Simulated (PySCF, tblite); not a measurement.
# C₃H₂FNO₂: geometry, NMR shifts and spin-spin couplings

Wanted: the NMR shifts and spin-spin couplings of C₃H₂FNO₂ (`N#C[C@@H](F)OC=O`), by calculation.

Programs: tblite 0.8.0 and PySCF 2.14.0, with density-fitted response routines of our own. Each step states its level of theory. These are calculated values for one molecule in the gas phase, unless marked as measured. Atoms are numbered from 0 throughout.

### Step 1. The starting structure

9 atoms, charge 0, multiplicity 1; geometry from: force field or distance geometry start.

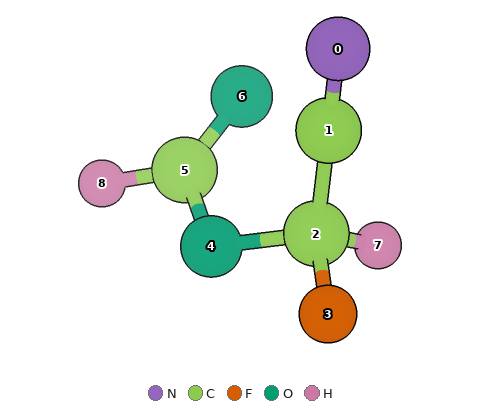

As it starts; nitrogen purple, carbon green, fluorine orange, oxygen teal, hydrogen pink, atoms numbered.

### Step 2. Optimising the geometry with GFN2-xTB, one coordinate held

The job: settings as JSON, then the geometry in Å.

```
{"job": {"kind": "relax", "xc": "GFN2-xTB", "basis": "xTB"}, "charge": 0, "multiplicity": 1}
N     -1.860900     1.741900     0.776900
C     -1.369100     0.795000     0.335900
C     -0.704800    -0.416700    -0.200200
F     -1.530400    -0.933400    -1.172500
O      0.508900    -0.103700    -0.866300
C      1.411900     0.483300    -0.066800
O      1.267600     0.725300     1.118300
H     -0.573000    -1.189300     0.557000
H      2.332800     0.711200    -0.637300
```

Launch:

```console
$ OMP_NUM_THREADS=1 python probes_run.py task.json out
```

One launch serves the whole session: the jobs run in the order shown.

The log of the run:

```text
step      E/eV     max force
  0    -630.19198    2.181
  1    -630.14603    5.634
  2    -630.25472    1.497
  3    -630.24372    2.166
  4    -630.27480    0.230
  5    -630.27695    0.196
  6    -630.28049    0.260
  7    -630.28198    0.165
  8    -630.28298    0.093
  9    -630.28369    0.109
 10    -630.28433    0.109
 11    -630.28485    0.089
 12    -630.28529    0.105
 13    -630.28562    0.112
 14    -630.28589    0.097
 15    -630.28615    0.107
 16    -630.28641    0.103
 17    -630.28663    0.100
 18    -630.28680    0.099
 19    -630.28693    0.096
 20    -630.28702    0.090
 21    -630.28707    0.087
 22    -630.28710    0.088
 23    -630.28712    0.090
 24    -630.28716    0.090
 25    -630.28720    0.090
 26    -630.28722    0.090
 27    -630.28724    0.091
 28    -630.28725    0.094
```

One coordinate is held by a constraint (a dihedral, as typed in the start), so the force along it need not vanish.

Along the way: (the energy doesn't fall at every step)

| step | energy from step 0 (eV) | largest force (eV/Å) |
| --- | --- | --- |
| 0 | 0.0000 | 2.1809 |
| 1 | 0.0459 | 5.6336 |
| 2 | -0.0627 | 1.4968 |
| 3 | -0.0517 | 2.1660 |
| 4 | -0.0828 | 0.2302 |
| 5 | -0.0850 | 0.1955 |
| 6 | -0.0885 | 0.2601 |
| 7 | -0.0900 | 0.1653 |
| 8 | -0.0910 | 0.0926 |
| 9 | -0.0917 | 0.1086 |
| 10 | -0.0924 | 0.1092 |
| 11 | -0.0929 | 0.0887 |
| 12 | -0.0933 | 0.1049 |
| 13 | -0.0936 | 0.1123 |
| 14 | -0.0939 | 0.0967 |
| 15 | -0.0942 | 0.1072 |
| 16 | -0.0944 | 0.1032 |
| 17 | -0.0947 | 0.1001 |
| 18 | -0.0948 | 0.0985 |
| 19 | -0.0950 | 0.0961 |
| 20 | -0.0950 | 0.0900 |
| 21 | -0.0951 | 0.0870 |
| 22 | -0.0951 | 0.0879 |
| 23 | -0.0951 | 0.0896 |
| 24 | -0.0952 | 0.0904 |
| 25 | -0.0952 | 0.0903 |
| 26 | -0.0952 | 0.0899 |
| 27 | -0.0953 | 0.0913 |
| 28 | -0.0953 | 0.0941 |

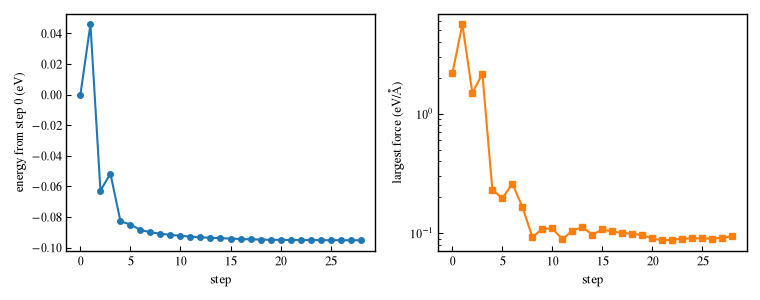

Energy and largest force along the relaxation.

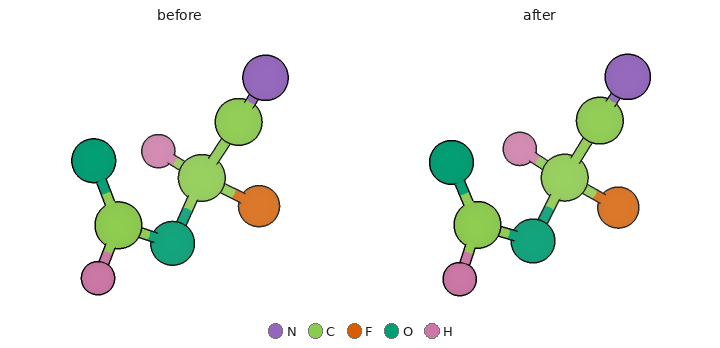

The geometry before (left) and after (right).

Close pairs (by a distance rule), those that changed most:

| bond | before (Å) | after (Å) | change (Å) |
| --- | --- | --- | --- |
| C5–O6 | 1.218 | 1.190 | -0.028 |
| C2–F3 | 1.376 | 1.352 | -0.024 |
| C2–H7 | 1.090 | 1.106 | +0.017 |
| C1–C2 | 1.482 | 1.467 | -0.016 |
| N0–C1 | 1.155 | 1.140 | -0.015 |
| O4–C5 | 1.341 | 1.333 | -0.009 |
| C5–H8 | 1.107 | 1.099 | -0.008 |
| C2–O4 | 1.419 | 1.416 | -0.003 |

The next job starts from the end point, and lists it.

### Step 3. Shielding tensors: PBE0/pcSseg-1

The job: settings as JSON, then the geometry in Å.

```
{"job": {"kind": "nmr", "xc": "PBE0", "basis": "pcSseg-1", "pop": true}, "charge": 0, "multiplicity": 1}
N     -1.901688     1.715128     0.768688
C     -1.387782     0.790978     0.343734
C     -0.729840    -0.391738    -0.221388
F     -1.496962    -0.948154    -1.186252
O      0.506013    -0.070802    -0.833604
C      1.435178     0.479110    -0.052218
O      1.321324     0.692233     1.113423
H     -0.585120    -1.141343     0.579505
H      2.321468     0.689106    -0.667317
```

With the program's defaults for keys left out, this is: GIAO PBE0/pcSseg-1 NMR shielding, non-relativistic, gas phase.

The log of the run:

```text
coarse grid: 8824 points
cycle   1  E = -419.7526359154  dE =  1.359e+00  |g| = 1.061e+00  |ddm| = 2.827e+00
cycle   2  E = -419.1273779169  dE =  6.253e-01  |g| = 2.084e+00  |ddm| = 1.839e+00
cycle   3  E = -419.9476832348  dE = -8.203e-01  |g| = 3.267e-01  |ddm| = 1.376e+00
cycle   4  E = -419.9662205627  dE = -1.854e-02  |g| = 9.564e-02  |ddm| = 2.261e-01
cycle   5  E = -419.9677745976  dE = -1.554e-03  |g| = 2.721e-02  |ddm| = 6.473e-02
cycle   6  E = -419.9678917574  dE = -1.172e-04  |g| = 1.175e-02  |ddm| = 2.005e-02
cycle   7  E = -419.9679172034  dE = -2.545e-05  |g| = 3.285e-03  |ddm| = 7.730e-03
cycle   8  E = -419.9679193102  dE = -2.107e-06  |g| = 6.439e-04  |ddm| = 2.185e-03
final grid: 89384 points
cycle   9  E = -420.0359427095  dE = -1.831e-05  |g| = 1.171e-02  |ddm| = 1.954e-02
cycle  10  E = -420.0359121906  dE =  3.052e-05  |g| = 1.782e-02  |ddm| = 1.437e-02
cycle  11  E = -420.0359654325  dE = -5.324e-05  |g| = 1.612e-03  |ddm| = 8.804e-03
cycle  12  E = -420.0359658796  dE = -4.472e-07  |g| = 4.026e-04  |ddm| = 1.032e-03
cycle  13  E = -420.0359659071  dE = -2.746e-08  |g| = 1.057e-04  |ddm| = 2.988e-04
cycle  14  E = -420.0359659093  dE = -2.167e-09  |g| = 3.179e-05  |ddm| = 8.284e-05
cycle  15  E = -420.0359659094  dE = -1.561e-10  |g| = 9.169e-06  |ddm| = 1.963e-05
converged SCF energy = -420.0359659094

GIAO shielding tensors (ppm)
atom      isotropic    diamagn.    paramagn.     s11        s22        s33       span
  0 N      -53.649     337.878    -391.526   -215.646   -211.456    266.156    481.802
  1 C       70.908     263.290    -192.382    -43.706    -38.825    295.254    338.960
  2 C       89.777     238.187    -148.409     69.673     83.457    116.201     46.528
  3 F      350.222     467.663    -117.440    278.944    363.203    408.519    129.576
  4 O       87.439     399.425    -311.986    -54.165    106.529    209.955    264.120
  5 C       24.039     247.537    -223.497    -83.349     76.640     78.827    162.176
  6 O     -136.815     401.416    -538.232   -424.070   -269.902    283.527    707.597
  7 H       25.114      27.643      -2.529     22.785     24.593     27.964      5.179
  8 H       23.733      26.470      -2.736     19.625     23.570     28.004      8.380
```

It took 11 s on 1 thread of Arm Neoverse V2, shared host; peak memory 0.59 GiB.

Shifts follow as δ = σ(reference) − σ, with reference shieldings (ppm) from runs at the same level and on the same kind of geometry: 1H TMS 31.72, 13C TMS 186.9, 19F CFCl3 170.9, 15N NH3 267.7, 17O H2O 336.1. The references are single molecules in the gas phase, so shifts against H2O, NH3, PH3, H3PO4 or CFCl3 are not on the usual liquid scales and can be off by tens of ppm. Each atom is listed at this fixed geometry, with no averaging over motion; a spectrum would average atoms that exchange fast.

| atoms | environment | σ (ppm) | δ (ppm) |
| --- | --- | --- | --- |
| C5 | ester carbonyl carbon | 24.0 | 162.9 |
| C1 | nitrile carbon | 70.9 | 116.0 |
| C2 | sp3 CH bonded to F and O, α to a nitrile | 89.8 | 97.1 |
| H8 | hydrogen on an ester carbonyl carbon | 23.73 | 7.98 |
| H7 | hydrogen on an sp3 CH bonded to F and O, α to a nitrile | 25.11 | 6.60 |
| N0 | nitrile nitrogen | -53.6 | 321.4 |
| F3 | fluorine on an sp3 carbon | 350.2 | -179.3 |
| O6 | ester carbonyl oxygen | -136.8 | 472.9 |
| O4 | ester alkoxy oxygen | 87.4 | 248.6 |

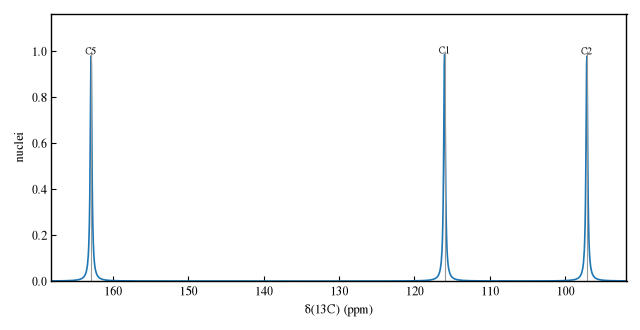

13C lines at the computed shifts, without couplings. Lines are broadened to a width of 0.26 ppm (Lorentzian).

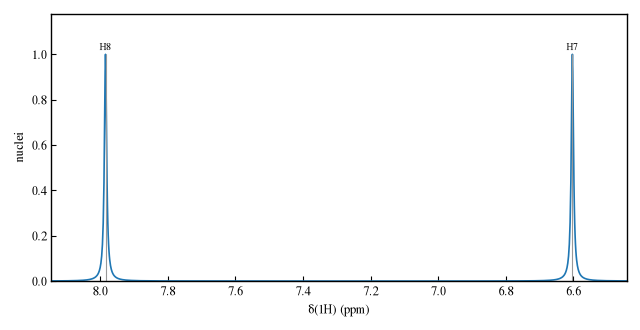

1H lines at the computed shifts, without couplings. Lines are broadened to a width of 0.01 ppm (Lorentzian).

Charges from the same density, by scheme (e):

| atoms | Mulliken | IAO | Hirshfeld | ESP fit |
| --- | --- | --- | --- | --- |
| N0 | -0.20 | -0.17 | -0.17 | -0.37 |
| C1 | 0.04 | 0.11 | 0.07 | 0.31 |
| C2 | 0.52 | 0.34 | 0.17 | 0.33 |
| F3 | -0.27 | -0.27 | -0.08 | -0.19 |
| O4 | -0.43 | -0.33 | -0.10 | -0.36 |
| C5 | 0.43 | 0.40 | 0.19 | 0.61 |
| O6 | -0.38 | -0.42 | -0.23 | -0.48 |

Hirshfeld charges:

| atom | value (e) |
| --- | --- |
| N0 | -0.17 |
| C1 | 0.07 |
| C2 | 0.17 |
| F3 | -0.08 |
| O4 | -0.10 |
| C5 | 0.19 |
| O6 | -0.23 |
| H7 | 0.07 |
| H8 | 0.08 |

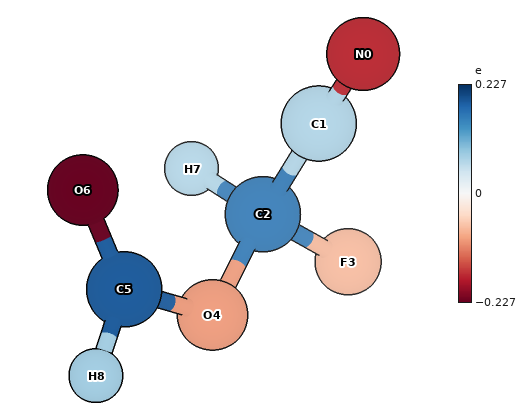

Hirshfeld charges, as colours on the atoms.

Mayer bond orders: N0–C1 3.02, C1–C2 0.95, C2–F3 0.98, C2–O4 0.87, O4–C5 1.08, C5–O6 1.99.

The fields below are evaluated on a grid from the run's orbitals.

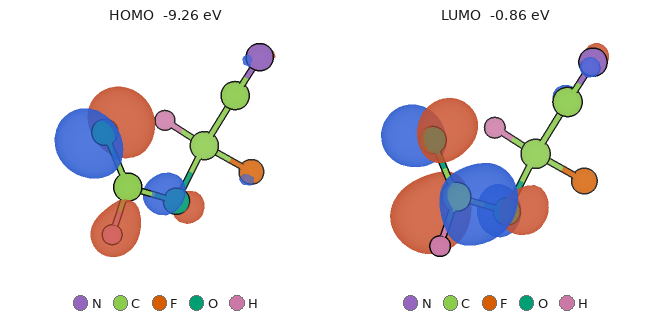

PBE0/pcSseg-1 orbitals near the gap, drawn at the value that encloses 70 % of each; the two colours are the two signs.

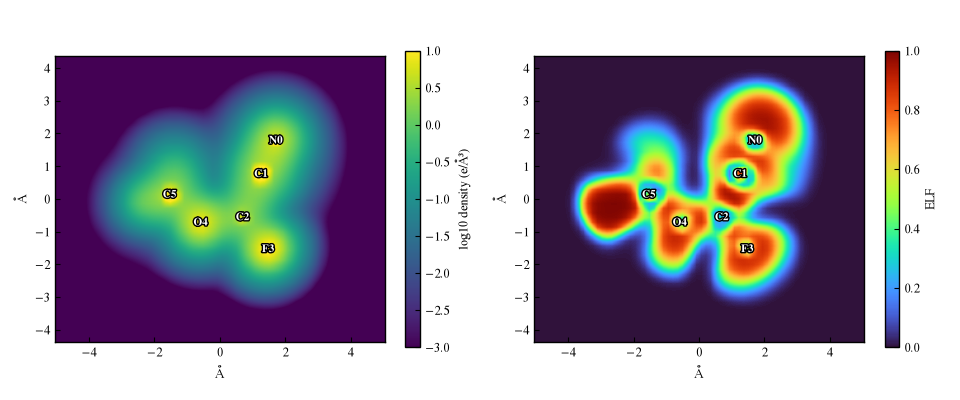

Density (left) and ELF (right) in a plane through or near 6 of the atoms.

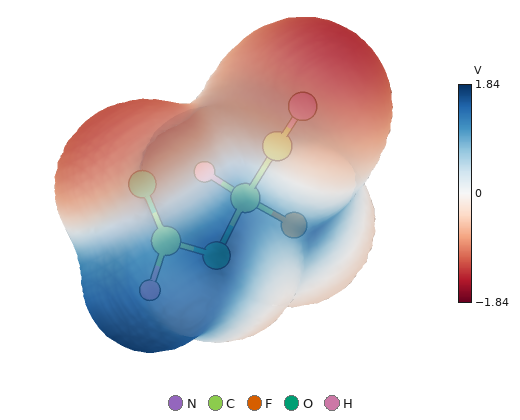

The potential that a unit positive charge feels on the 0.002 e/bohr³ surface, from -1.40 V near N0 to 1.84 V near H7.

### Step 4. Indirect couplings: B3LYP/pcJ-1

Same as in step 3 but for these lines:

```diff
@@ -1,2 +1,2 @@
-{"job": {"kind": "nmr", "xc": "PBE0", "basis": "pcSseg-1", "pop": true}, "charge": 0, "multiplicity": 1}
+{"job": {"kind": "j", "xc": "B3LYP", "basis": "pcJ-1"}, "charge": 0, "multiplicity": 1}
 N     -1.901688     1.715128     0.768688
```

Level: B3LYP/pcJ-1 indirect spin-spin coupling, non-relativistic, gas phase.

The log of the run:

```text
coarse grid: 8824 points
cycle   1  E = -420.2165096817  dE =  1.315e+00  |g| = 1.141e+00  |ddm| = 2.785e+00
cycle   2  E = -419.3927044498  dE =  8.238e-01  |g| = 2.358e+00  |ddm| = 2.022e+00
cycle   3  E = -420.4239165003  dE = -1.031e+00  |g| = 3.979e-01  |ddm| = 1.555e+00
cycle   4  E = -420.4504216522  dE = -2.651e-02  |g| = 1.266e-01  |ddm| = 2.739e-01
cycle   5  E = -420.4530698675  dE = -2.648e-03  |g| = 3.314e-02  |ddm| = 8.030e-02
cycle   6  E = -420.4532290240  dE = -1.592e-04  |g| = 1.673e-02  |ddm| = 2.546e-02
cycle   7  E = -420.4532796900  dE = -5.067e-05  |g| = 4.355e-03  |ddm| = 1.046e-02
cycle   8  E = -420.4532832914  dE = -3.601e-06  |g| = 9.269e-04  |ddm| = 2.805e-03
final grid: 89384 points
cycle   9  E = -420.5301394936  dE = -1.659e-04  |g| = 6.502e-03  |ddm| = 1.347e-02
cycle  10  E = -420.5301314021  dE =  8.092e-06  |g| = 9.204e-03  |ddm| = 6.915e-03
cycle  11  E = -420.5301446673  dE = -1.327e-05  |g| = 1.312e-03  |ddm| = 4.683e-03
cycle  12  E = -420.5301447062  dE = -3.889e-08  |g| = 1.211e-03  |ddm| = 1.268e-03
cycle  13  E = -420.5301449676  dE = -2.613e-07  |g| = 1.501e-04  |ddm| = 6.872e-04
cycle  14  E = -420.5301449716  dE = -4.065e-09  |g| = 6.778e-05  |ddm| = 1.187e-04
cycle  15  E = -420.5301449724  dE = -8.185e-10  |g| = 1.780e-05  |ddm| = 4.534e-05
converged SCF energy = -420.5301449724

Indirect spin-spin couplings (Hz)
  i      j    bonds     total        FC       PSO       DSO        SD
  0 N    1 C    1    -20.751   -13.339    -0.457    -0.013    -6.941
  0 N    2 C    2      2.175     2.827    -0.434     0.049    -0.267
  0 N    3 F    3      1.045    -1.903     1.915     0.148     0.886
  0 N    4 O    3     -0.085     0.118    -0.130    -0.018    -0.054
  0 N    6 O    5      0.380     0.171     0.097    -0.002     0.114
  0 N    7 H    3     -1.552    -1.125    -0.593     0.186    -0.020
  1 C    2 C    1     92.218    92.739    -1.568     0.366     0.680
  1 C    3 F    2     31.205    31.829    -1.525     0.097     0.804
  1 C    4 O    2     -1.771    -2.013     0.230    -0.030     0.042
  1 C    5 C    3      0.353     0.364    -0.036     0.040    -0.015
  1 C    7 H    2      0.007    -0.090    -0.133     0.139     0.092
  1 C    8 H    4     -0.658    -0.639     0.311    -0.301    -0.029
  2 C    3 F    1   -284.156  -294.712    -5.402     0.980    14.978
  2 C    4 O    1     20.021    20.512     1.252    -0.184    -1.559
  2 C    5 C    2     -1.915    -1.687    -0.213     0.013    -0.027
  2 C    6 O    3     -2.188    -2.413     0.261    -0.021    -0.014
  2 C    7 H    1    190.130   189.248    -0.935     1.450     0.368
  2 C    8 H    3      7.585     7.521     0.524    -0.541     0.080
  3 F    4 O    2    -53.949   -42.670    -7.015    -0.037    -4.226
  3 F    5 C    3      4.984     4.328     0.263    -0.430     0.823
  3 F    6 O    4     -0.749     0.934    -1.635     0.200    -0.248
  3 F    7 H    2     54.037    55.032     3.734    -0.953    -3.776
  3 F    8 H    4      3.179     3.137     1.520    -1.541     0.063
  4 O    5 C    1     38.699    31.787     6.848    -0.163     0.227
  4 O    6 O    2     -7.499     0.200    -8.585    -0.032     0.918
  4 O    7 H    2     -3.563    -3.676    -0.149     0.044     0.218
  4 O    8 H    2    -46.480   -47.229     0.641     0.062     0.046
  5 C    6 O    1     26.911    15.921    14.022    -0.086    -2.945
  5 C    7 H    3      0.566     0.867    -0.236    -0.024    -0.041
  5 C    8 H    1    239.345   238.416    -0.856     1.273     0.512
  6 O    8 H    2     -9.049   -10.129     1.058     0.434    -0.412
  7 H    8 H    4     -1.297    -1.135     1.783    -1.931    -0.014
```

Run time: 38 s. Hardware: 1 thread of Arm Neoverse V2, shared host; peak memory 0.87 GiB.

Couplings of 1 Hz or more, nine at most for each number of bonds (isotopes 13C, 19F, 1H, 15N, 17O):

| pair | bonds | J (Hz) | Fermi contact (Hz) | dihedral (°) |
| --- | --- | --- | --- | --- |
| C2–F3 | 1 | -284.2 | -294.7 | – |
| C5–H8 | 1 | 239.3 | 238.4 | – |
| C2–H7 | 1 | 190.1 | 189.2 | – |
| C1–C2 | 1 | 92.2 | 92.7 | – |
| O4–C5 | 1 | 38.7 | 31.8 | – |
| C5–O6 | 1 | 26.9 | 15.9 | – |
| N0–C1 | 1 | -20.8 | -13.3 | – |
| C2–O4 | 1 | 20.0 | 20.5 | – |
| F3–H7 | 2 | 54.0 | 55.0 | – |
| F3–O4 | 2 | -53.9 | -42.7 | – |
| O4–H8 | 2 | -46.5 | -47.2 | – |
| C1–F3 | 2 | 31.2 | 31.8 | – |
| O6–H8 | 2 | -9.0 | -10.1 | – |
| O4–O6 | 2 | -7.5 | 0.2 | – |
| O4–H7 | 2 | -3.6 | -3.7 | – |
| N0–C2 | 2 | 2.2 | 2.8 | – |
| C2–C5 | 2 | -1.9 | -1.7 | – |
| C2–H8 | 3 | 7.6 | 7.5 | -179 |
| F3–C5 | 3 | 5.0 | 4.3 | -179 |
| C2–O6 | 3 | -2.2 | -2.4 | 2 |
| N0–H7 | 3 | -1.6 | -1.1 | – |
| N0–F3 | 3 | 1.0 | -1.9 | – |
| F3–H8 | 4 | 3.2 | 3.1 | – |
| H7–H8 | 4 | -1.3 | -1.1 | – |

Quadrupole couplings from the field gradients of the same density:

| atom | isotope | eQq/h (MHz) | η |
| --- | --- | --- | --- |
| O4 | 17O | -10.3 | 0.47 |
| O6 | 17O | 9.809 | 0.36 |
| N0 | 14N | -5.094 | 0.04 |

### Step 5. Outcome

| quantity | value |
| --- | --- |
| 13C shifts against TMS (PBE0/pcSseg-1) | 162.9, 116.0, 97.1 ppm |
| 1H shifts against TMS (PBE0/pcSseg-1) | 7.98, 6.60 ppm |
| 15N shifts against NH3 (PBE0/pcSseg-1) | 321.4 ppm |
| 19F shifts against CFCl3 (PBE0/pcSseg-1) | -179.3 ppm |
| 17O shifts against H2O (PBE0/pcSseg-1) | 472.9, 248.6 ppm |
| surface potential, least and greatest | -1.40 V and 1.84 V |
| largest coupling of the table (B3LYP/pcJ-1) | 1J(C,F) C2–F3, -284.2 Hz |

In words: The optimisation took 28 steps and gained 0.095 eV; among the close pairs (by a distance rule), C5–O6 changed most, from 1.218 to 1.190 Å. Shifts at one fixed geometry are not the observed spectrum, which averages over the motion. The geometry holds a dihedral fixed, so it need not be a minimum. At PBE0/pcSseg-1: The widest tensor belongs to O6: span 708 ppm, with a paramagnetic part of -538 ppm. By nearest atom (PBE0/pcSseg-1), the HOMO sits on O6 70 %; H8 11 % and the LUMO on C5 42 %; O6 28 %. Of the pairs tabulated at B3LYP/pcJ-1, C2–F3 couples most strongly (-284.2 Hz; Fermi contact -294.7 Hz).
